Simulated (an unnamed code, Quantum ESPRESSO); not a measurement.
# Computing U for Hf and Co in Hf3CoO8 in the doped fluorite structure

Linear response gives U from how a shell's filling answers a small shift of its potential. The runs below do this for Hf3CoO8 in the doped fluorite structure.

Main program and level: Quantum ESPRESSO 7.5; functionals named at each step; plane waves, U on orthogonalised atomic orbitals unless named otherwise, collinear spin, no spin–orbit coupling.

## 1. The structure

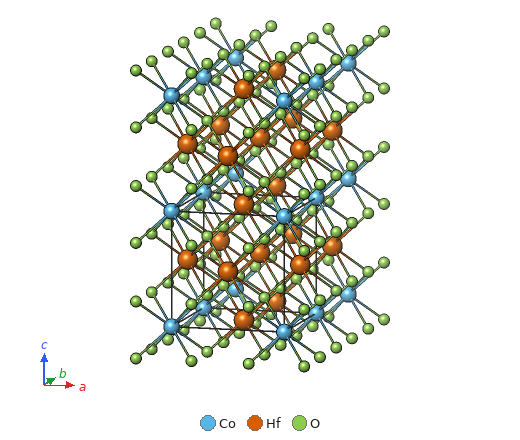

The cell as given, slightly off an axis (cobalt blue, hafnium orange, oxygen green). 1×2×2 cells are drawn. Some periodic images of atoms are drawn too.

This cell was built for the study (doped fluorite prototype, lattice typed by the model), not taken from an experiment.

The parent cell was relaxed beforehand in the unnamed code under PBEsol, from parallel moments.

## 2. Choosing the state

The response depends on the magnetic state, so a state is chosen first, with a typed U.

One start converged, under PBEsol with U = 2.7 eV on Hf d and U = 3.15 eV on Co d, ortho-atomic projectors, Quantum ESPRESSO with GBRV potentials.

pw.in

```
&control
  calculation = 'scf'
  prefix = 'pw'
  outdir = './tmp/'
  pseudo_dir = './pseudo/'
  verbosity = 'low'
/
&system
  ibrav = 0
  nat = 12
  ntyp = 3
  ecutwfc = 45
  ecutrho = 360
  nbnd = 64
  occupations = 'smearing'
  smearing = 'fd'
  degauss = 0.00367493
  nspin = 2
  starting_magnetization(2) = 0.1765
/
&electrons
  conv_thr = 3.0e-08
  electron_maxstep = 120
  mixing_beta = 0.3
  mixing_mode = 'plain'
/
ATOMIC_SPECIES
  Hf 178.4900 Hf.upf
  Co 58.9332 Co.upf
  O 15.9990 O.upf
CELL_PARAMETERS angstrom
  4.97463957 0.00000000 0.00000000
  0.00000000 4.97463957 0.00000000
  0.00000000 0.00000000 4.97463957
ATOMIC_POSITIONS crystal
  Hf 0.00000000 0.50000000 0.50000000
  Hf 0.50000000 0.00000000 0.50000000
  Hf 0.50000000 0.50000000 0.00000000
  Co 0.00000000 0.00000000 0.00000000
  O 0.24638583 0.24638583 0.24638583
  O 0.75361417 0.75361417 0.24638583
  O 0.75361417 0.24638583 0.75361417
  O 0.24638583 0.75361417 0.75361417
  O 0.24638583 0.24638583 0.75361417
  O 0.75361417 0.75361417 0.75361417
  O 0.24638583 0.75361417 0.24638583
  O 0.75361417 0.24638583 0.24638583
K_POINTS automatic
  4 4 4 0 0 0
HUBBARD {ortho-atomic}
U Hf-5d 2.7
U Co-3d 3.15
```

Command:

```
OMP_NUM_THREADS=1 mpirun -n 16 pw.x -nk 16 -in pw.in > pw.out
```

The program printed:

```text
Program PWSCF v.7.5 starts
[...]
unit-cell volume          =     830.7713 (a.u.)^3
     number of atoms/cell      =           12
[...]
number of electrons       =       101.00
     number of Kohn-Sham states=           64
     kinetic-energy cutoff     =      45.0000  Ry
     charge density cutoff     =     360.0000  Ry
     scf convergence threshold =      3.0E-08
[...]
Exchange-correlation= SLA  PW   PSX  PSC
[...]
Hubbard projectors: ortho-atomic
     Hubbard parameters of DFT+U (Dudarev formulation) in eV:
[...]
atomic species   magnetization
[...]
48 Sym. Ops., with inversion, found
[...]
number of k points=    10  Fermi-Dirac smearing, width (Ry)=  0.0037
[...]
Number of occupied Hubbard levels =   13.0000
     Atomic wfc used for Hubbard projectors are orthogonalized
[...]
iteration #  1     ecut=    45.00 Ry     beta= 0.30
[...]
Number of occupied Hubbard levels =    7.2169
[...]
total energy              =   -1016.57180402 Ry
     estimated scf accuracy    <      51.36196966 Ry
     total magnetization       =     0.08 Bohr mag/cell
     absolute magnetization    =     0.20 Bohr mag/cell
     iteration #  2     ecut=    45.00 Ry     beta= 0.30
[...]
total energy              =   -1030.93815101 Ry
     estimated scf accuracy    <      37.74926908 Ry
[...]
k =-0.5000-0.5000-0.5000 (  4224 PWs)   bands (ev):
[...]
------ SPIN DOWN ----------
[...]
k = 0.0000 0.0000-0.5000 (  4220 PWs)   bands (ev):
[...]
k = 0.0000 0.2500 0.2500 (  4246 PWs)   bands (ev):
[...]
k = 0.0000 0.2500-0.5000 (  4216 PWs)   bands (ev):
[...]
k = 0.0000-0.5000-0.5000 (  4260 PWs)   bands (ev):
[...]
k = 0.2500 0.2500 0.2500 (  4257 PWs)   bands (ev):
[...]
k = 0.2500 0.2500-0.5000 (  4238 PWs)   bands (ev):
[...]
k = 0.2500-0.5000-0.5000 (  4244 PWs)   bands (ev):
[...]
k =-0.5000-0.5000-0.5000 (  4224 PWs)   bands (ev):
[...]
10.3537  10.3537  12.4454  12.4454  12.4454  17.7773  17.7773  17.7773
    17.9337  17.9337  17.9337  20.0816  20.3298  20.8131  20.8131  20.8132
     the Fermi energy is    12.6038 ev
!    total energy              =   -1032.27290359 Ry
     estimated scf accuracy    <       0.00000002 Ry
     smearing contrib. (-TS)   =      -0.00214244 Ry
     internal energy E=F+TS    =   -1032.27076115 Ry
     The total energy is F=E-TS. E is the sum of the following terms:
     one-electron contribution =    -300.74452599 Ry
     hartree contribution      =     211.90060024 Ry
     xc contribution           =    -316.18230958 Ry
     ewald contribution        =    -627.84389292 Ry
     Hubbard energy            =       0.59936711 Ry
     total magnetization       =     0.00 Bohr mag/cell
     absolute magnetization    =     0.00 Bohr mag/cell
     convergence has been achieved in  22 iterations
=------------------------------------------------------------------------------=
   JOB DONE.
=------------------------------------------------------------------------------=
```

It took 88 s on 16 MPI ranks of Arm Neoverse N1, shared host; peak memory 2.9 GiB; 22 min of CPU time.

No atom keeps a moment above 0.05 μB.

## 3. Reference state for the response (PBEsol, q = 0 alone, QE, GBRV)

The response needs a tightly converged ground state with the Hubbard machinery on and a vanishing or chosen U.

The potential files are GBRV's for PBEsol; pw.x takes the functional from them.

pw.in: that of step 2 with these lines changed.

```diff
@@ -13,3 +13,4 @@
   ecutrho = 360
-  nbnd = 64
+  nbnd = 63
+  force_symmorphic = .true.
   occupations = 'smearing'
@@ -17,7 +18,5 @@
   degauss = 0.00367493
-  nspin = 2
-  starting_magnetization(2) = 0.1765
 /
 &electrons
-  conv_thr = 3.0e-08
+  conv_thr = 3.0e-11
   electron_maxstep = 120
@@ -50,3 +49,3 @@
 HUBBARD {ortho-atomic}
-U Hf-5d 2.7
-U Co-3d 3.15
+U Hf-5d 1e-08
+U Co-3d 1e-08
```

The program printed:

```text
[banner, memory and clock lines left out]
Program PWSCF v.7.5 starts
[...]
unit-cell volume          =     830.7713 (a.u.)^3
     number of atoms/cell      =           12
[...]
number of electrons       =       101.00
     number of Kohn-Sham states=           63
     kinetic-energy cutoff     =      45.0000  Ry
     charge density cutoff     =     360.0000  Ry
     scf convergence threshold =      3.0E-11
[...]
Exchange-correlation= SLA  PW   PSX  PSC
[...]
Hubbard projectors: ortho-atomic
     Hubbard parameters of DFT+U (Dudarev formulation) in eV:
[...]
48 Sym. Ops., with inversion, found
[...]
number of k points=    10  Fermi-Dirac smearing, width (Ry)=  0.0037
[...]
Number of occupied Hubbard levels =   13.0000
     Atomic wfc used for Hubbard projectors are orthogonalized
[...]
iteration #  1     ecut=    45.00 Ry     beta= 0.30
[...]
Number of occupied Hubbard levels =    7.8278
[...]
total energy              =   -1017.17518722 Ry
     estimated scf accuracy    <      50.95651739 Ry
     iteration #  2     ecut=    45.00 Ry     beta= 0.30
[...]
total energy              =   -1032.25902496 Ry
     estimated scf accuracy    <      36.35989713 Ry
     iteration #  3     ecut=    45.00 Ry     beta= 0.30
[...]
total energy              =   -1030.32202263 Ry
     estimated scf accuracy    <       9.44626492 Ry
[...]
16.9414  16.9414  17.9242  18.2990  19.6540  19.6540  19.6540
          k = 0.0000 0.0000 0.2500 (  4224 PWs)   bands (ev):
[...]
16.9894  16.9978  17.7700  19.0625  19.6228  19.6228  20.3900
          k = 0.0000 0.0000-0.5000 (  4220 PWs)   bands (ev):
[...]
16.9333  17.0640  17.5192  19.5649  19.5649  20.2981  20.7373
          k = 0.0000 0.2500 0.2500 (  4246 PWs)   bands (ev):
[...]
k = 0.0000 0.2500-0.5000 (  4216 PWs)   bands (ev):
[...]
k = 0.0000-0.5000-0.5000 (  4260 PWs)   bands (ev):
[...]
k = 0.2500 0.2500 0.2500 (  4257 PWs)   bands (ev):
[...]
k = 0.2500 0.2500-0.5000 (  4238 PWs)   bands (ev):
[...]
k = 0.2500-0.5000-0.5000 (  4244 PWs)   bands (ev):
[...]
17.2317  17.2317  17.2972  19.4395  19.9340  19.9340  20.2297
          k =-0.5000-0.5000-0.5000 (  4224 PWs)   bands (ev):
[...]
9.8340   9.8340   9.8340  10.1628  10.1628  10.1628  10.2341  10.2341
    11.3137  11.3137  12.1990  12.1990  12.1990  16.9478  16.9478  16.9478
    17.1645  17.1645  17.1645  19.6685  20.3191  20.3999  20.3999
     the Fermi energy is    12.3862 ev
!    total energy              =   -1032.88400477 Ry
     estimated scf accuracy    <          5.7E-12 Ry
     smearing contrib. (-TS)   =      -0.00198982 Ry
     internal energy E=F+TS    =   -1032.88201495 Ry
     The total energy is F=E-TS. E is the sum of the following terms:
     one-electron contribution =    -300.42554212 Ry
     hartree contribution      =     211.50231454 Ry
     xc contribution           =    -316.11489445 Ry
     ewald contribution        =    -627.84389292 Ry
     Hubbard energy            =       0.00000000 Ry
     convergence has been achieved in  21 iterations
```

Wall time 44 s (16 MPI ranks); peak memory 2.5 GiB; 11 min of CPU time.

This step gave:

* final state: non-magnetic

## 4. PBEsol, q = 0 alone, QE, GBRV

The cheapest recipe shifts the site in the one cell. hp.x does this by perturbation theory on a saved ground state with a vanishing U.

hp.in

```
&inputhp
  prefix = 'pw'
  outdir = './tmp/'
  nq1 = 1, nq2 = 1, nq3 = 1
  conv_thr_chi = 1.0e-06
  iverbosity = 2
/
```

Command:

```
OMP_NUM_THREADS=1 mpirun -n 16 hp.x -nk 16 -in hp.in > hp.out
```

The program printed:

```text
[banner, memory and clock lines left out]
Program HP v.7.5 starts
[...]
Calculation of Hubbard parameters using the HP code based on DFPT
[...]
Exchange-correlation= PBESOL
[...]
unit-cell volume          =      830.7713 (a.u.)^3
     number of atoms/cell      =            12
[...]
Input Hubbard parameters (in eV):
[...]
The grid of q-points ( 1, 1, 1)  (  1 q-points ) :
[...]
Calculation for q #   1 = (   0.0000000   0.0000000   0.0000000 )
[...]
unit-cell volume          =     830.7713 (a.u.)^3
     number of atoms/cell      =           12
[...]
number of electrons       =       101.00
     number of Kohn-Sham states=           63
     kinetic-energy cutoff     =      45.0000  Ry
     charge density cutoff     =     360.0000  Ry
     Exchange-correlation= PBESOL
[...]
Hubbard projectors: ortho-atomic
     Hubbard parameters of DFT+U (Dudarev formulation) in eV:
[...]
16 Sym. Ops., with inversion, found
[...]
number of k points=    18  Fermi-Dirac smearing, width (Ry)=  0.0037
[...]
Number of occupied Hubbard levels =   13.0187
     Atomic wfc used for Hubbard projectors are orthogonalized
[...]
G cutoff =  805.8677  (  95769 G-vectors)     FFT grid: ( 60, 60, 60)
     G cutoff =  402.9338  (  33833 G-vectors)  smooth grid: ( 45, 45, 45)
[...]
Atomic wfc used for the projector on the Hubbard manifold are orthogonalized
[...]
atom #  4   q point #   1   iter #   1
[...]
chi:   1   0.0059440258
      chi:   2   0.0059440258
      chi:   3   0.0059440258
      chi:   4  -0.7367864068
[...]
atom #  4   q point #   1   iter #   2
[...]
chi:   1  -0.0205560917   residue:    0.0265001175
      chi:   2  -0.0205560917   residue:    0.0265001175
      chi:   3  -0.0205560917   residue:    0.0265001175
      chi:   4   2.2598463146   residue:    2.9966327213
[...]
atom #  4   q point #   1   iter #   3
[...]
chi:   1   0.0007366184   residue:    0.0212927100
      chi:   2   0.0007366184   residue:    0.0212927100
[...]
atom #  4   q point #   1   iter #   4
[...]
atom #  4   q point #   1   iter #   5
[...]
atom #  4   q point #   1   iter #   6
[...]
atom #  4   q point #   1   iter #  12
[...]
atom #  4   q point #   1   iter #  13
[...]
atom #  4   q point #   1   iter #  14
[...]
chi:   2   0.0001460960   residue:    0.0000000134
      chi:   3   0.0001460960   residue:    0.0000000134
      chi:   4  -0.1076938882   residue:    0.0000002822
[...]
CONVERGENCE HAS BEEN REACHED
[...]
q #   1 =  0.000000000   0.000000000   0.000000000
     Post-processing calculation of Hubbard parameters ...
[...]
```

The job ended after 8.7 min (16 MPI ranks; peak memory 3.3 GiB).

The response of each shell:

```
               site  electrons  χ₀ (1/eV)  χ (1/eV)  U (eV)
Hf (site 1 of hp.x)      1.913    -0.2536   -0.1452    2.94
Hf (site 2 of hp.x)      1.913    -0.2536   -0.1452    2.94
Hf (site 3 of hp.x)      1.913    -0.2536   -0.1452    2.94
Co (site 4 of hp.x)      7.279    -0.7368   -0.1077    7.93
```

For Hf the on-site elements alone give 1/χ₀ − 1/χ = 2.94 eV, and the program reports 2.94 eV from the full matrices.

Hubbard_parameters.dat:

```text
=-------------------------------------------------------------------------------=

                                 Hubbard U parameters:

       site n.  type  label  spin  new_type  new_label  manifold  Hubbard U (eV)
         1        1   Hf       1      1         Hf         5d       2.9394
         2        1   Hf       1      1         Hf         5d       2.9394
         3        1   Hf       1      1         Hf         5d       2.9394
         4        2   Co       1      2         Co         3d       7.9276

  =-------------------------------------------------------------------------------=

          chi0 matrix :
   -0.253552    0.006731    0.006731    0.005944

    0.006731   -0.253552    0.006731    0.005944

    0.006731    0.006731   -0.253552    0.005944

    0.005944    0.005944    0.005944   -0.736786

          chi matrix :
   -0.145235    0.002594    0.002594    0.000146

    0.002594   -0.145235    0.002594    0.000146

    0.002594    0.002594   -0.145235    0.000146

    0.000146    0.000146    0.000146   -0.107694

        chi0^{-1} matrix :
   -3.950509   -0.108551   -0.108551   -0.033622

   -0.108551   -3.950509   -0.108551   -0.033622

   -0.108551   -0.108551   -3.950509   -0.033622

   -0.033622   -0.033622   -0.033622   -1.358059

        chi^{-1} matrix :
   -6.889899   -0.125324   -0.125324   -0.009678

   -0.125324   -6.889899   -0.125324   -0.009678

   -0.125324   -0.125324   -6.889899   -0.009678

   -0.009678   -0.009678   -0.009678   -9.285617

         Hubbard matrix :
    2.939390    0.016774    0.016774   -0.023944

    0.016774    2.939390    0.016774   -0.023944

    0.016774    0.016774    2.939390   -0.023944

   -0.023944   -0.023944   -0.023944    7.927558
```

U on Hf is 2.94 eV. All images of the site are shifted together here, so the value is not converged.

Spin is switched off in this run, so a non-magnetic state is imposed, not found.

## 5. SCF at the computed U (PBEsol+U (2.94/7.93 eV, computed), QE, GBRV)

A last run at the computed value shows what it does to the state.

pw.in: that of step 3 with these lines changed.

```diff
@@ -14,3 +14,2 @@
   nbnd = 63
-  force_symmorphic = .true.
   occupations = 'smearing'
@@ -20,3 +19,3 @@
 &electrons
-  conv_thr = 3.0e-11
+  conv_thr = 3.0e-08
   electron_maxstep = 120
@@ -49,3 +48,3 @@
 HUBBARD {ortho-atomic}
-U Hf-5d 1e-08
-U Co-3d 1e-08
+U Hf-5d 2.94
+U Co-3d 7.93
```

Command:

```
OMP_NUM_THREADS=1 mpirun -n 16 pw.x -nk 16 -in pw.in > pw.out
```

The program printed:

```text
[banner, memory and clock lines left out]
Program PWSCF v.7.5 starts
[...]
unit-cell volume          =     830.7713 (a.u.)^3
     number of atoms/cell      =           12
[...]
number of electrons       =       101.00
     number of Kohn-Sham states=           63
     kinetic-energy cutoff     =      45.0000  Ry
     charge density cutoff     =     360.0000  Ry
     scf convergence threshold =      3.0E-08
[...]
estimated scf accuracy    <          1.5E-09 Ry
     smearing contrib. (-TS)   =      -0.00212780 Ry
     internal energy E=F+TS    =   -1031.97042698 Ry
     The total energy is F=E-TS. E is the sum of the following terms:
     one-electron contribution =    -300.96041447 Ry
     hartree contribution      =     212.14000954 Ry
     xc contribution           =    -316.20283714 Ry
     ewald contribution        =    -627.84389292 Ry
     Hubbard energy            =       0.89670801 Ry
     convergence has been achieved in  18 iterations
[key lines of the parts left out:]
!    total energy              =   -1031.97255478 Ry
the Fermi energy is    12.6078 ev
```

The job ended after 40 s (16 MPI ranks; peak memory 2.5 GiB).

Numbers from this step:

| Item | Value |
| --- | --- |
| final state | non-magnetic |

## 6. Reference state for the response (PBEsol, q-mesh 2×2×2, with V, QE, GBRV)

The response needs a tightly converged ground state with the Hubbard machinery on and a vanishing or chosen U.

pw.in: that of step 5 with these lines changed.

```diff
@@ -14,2 +14,3 @@
   nbnd = 63
+  force_symmorphic = .true.
   occupations = 'smearing'
@@ -19,3 +20,3 @@
 &electrons
-  conv_thr = 3.0e-08
+  conv_thr = 3.0e-11
   electron_maxstep = 120
@@ -48,3 +49,13 @@
 HUBBARD {ortho-atomic}
-U Hf-5d 2.94
-U Co-3d 7.93
+V Hf-5d Hf-5d 1 1 1e-08
+V Hf-5d Hf-5d 2 2 1e-08
+V Hf-5d Hf-5d 3 3 1e-08
+V Co-3d Co-3d 4 4 1e-08
+V O-2p O-2p 5 5 1e-08
+V O-2p O-2p 6 6 1e-08
+V O-2p O-2p 7 7 1e-08
+V O-2p O-2p 8 8 1e-08
+V O-2p O-2p 9 9 1e-08
+V O-2p O-2p 10 10 1e-08
+V O-2p O-2p 11 11 1e-08
+V O-2p O-2p 12 12 1e-08
```

The program printed:

```text
[banner, memory and clock lines left out]
Program PWSCF v.7.5 starts
[...]
unit-cell volume          =     830.7713 (a.u.)^3
     number of atoms/cell      =           12
[...]
number of electrons       =       101.00
     number of Kohn-Sham states=           63
     kinetic-energy cutoff     =      45.0000  Ry
     charge density cutoff     =     360.0000  Ry
     scf convergence threshold =      3.0E-11
[...]
estimated scf accuracy    <          5.7E-12 Ry
     smearing contrib. (-TS)   =      -0.00198982 Ry
     internal energy E=F+TS    =   -1032.88201495 Ry
     The total energy is F=E-TS. E is the sum of the following terms:
     one-electron contribution =    -300.42554214 Ry
     hartree contribution      =     211.50231457 Ry
     xc contribution           =    -316.11489446 Ry
     ewald contribution        =    -627.84389292 Ry
     Hubbard energy            =       0.00000001 Ry
     convergence has been achieved in  21 iterations
[key lines of the parts left out:]
!    total energy              =   -1032.88400477 Ry
the Fermi energy is    12.3862 ev
```

Run time: 49 s. Hardware: 16 MPI ranks; peak memory 2.6 GiB.

Read from the output:

- final state: non-magnetic

(Part 1 of 2 ends here.)

[Logs and program files are shortened in this print: banners, set-up blocks, solver, clock and traceback lines can be left out without a mark of their own.]

[Logs are printed without paths, hosts, clocks, repeated set-up lines and the standing remarks that a program may print on its own settings, such as how far it seeks lower states.]

[Hosts, paths, dates, database ids (printed as entryN), source tags and the programs' standing remarks are cut or masked in the printed files.]

[Where a cell is said to come from a database of computed structures, the database is the Materials Project.]
